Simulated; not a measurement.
# The band structure of puckered PbS monolayer in an electric field

Puckered PbS monolayer, a = 4.206 Å in the plane. Calculated with the PBE functional (a plane-wave cutoff of 420 eV and 10 × 10 × 1 k-points). The field stands at right angles to the layer. Each panel has its zero at its own valence-band top.

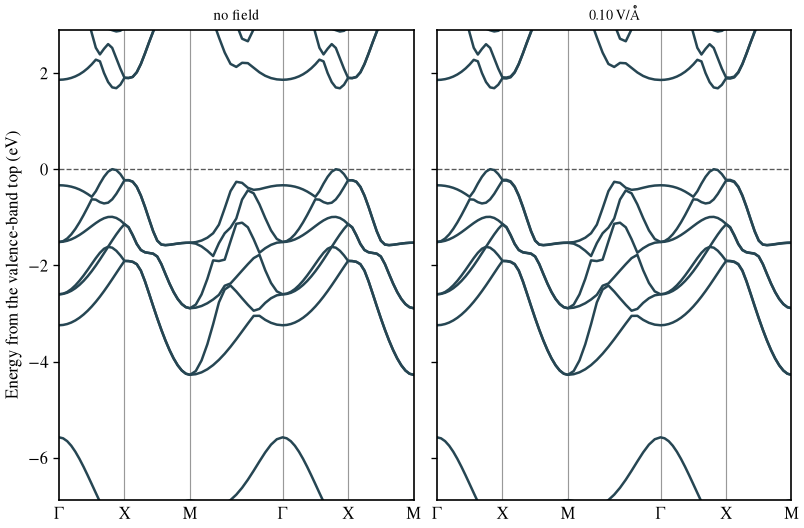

| field | gap on the path (eV) | smallest vertical gap (eV) | valence top | conduction bottom |
| --- | --- | --- | --- | --- |
| no field | 1.68 | 1.70 | between X and Γ (about 19 % of the way from X) | between X and Γ (about 13 % of the way from X) |
| 0.10 V/Å | 1.68 | 1.70 | between X and Γ (about 19 % of the way from X) | between X and Γ (about 13 % of the way from X) |

The gap on this path changes by less than 0.01 eV. PBE as a rule gives too small a gap, so the measured one is probably larger. Spin–orbit coupling is left out.

Measured cost of the runs behind these results (PBE-D3(BJ), PbS, 4 atoms, k-mesh 10×10×1, cutoff 420 eV), all on 2 threads of Intel Xeon 6975P-C (Granite Rapids), shared host:

| run | wall time |
| --- | --- |
| SCF, bands and DOS | 15 s |
| SCF and bands | 15 s |
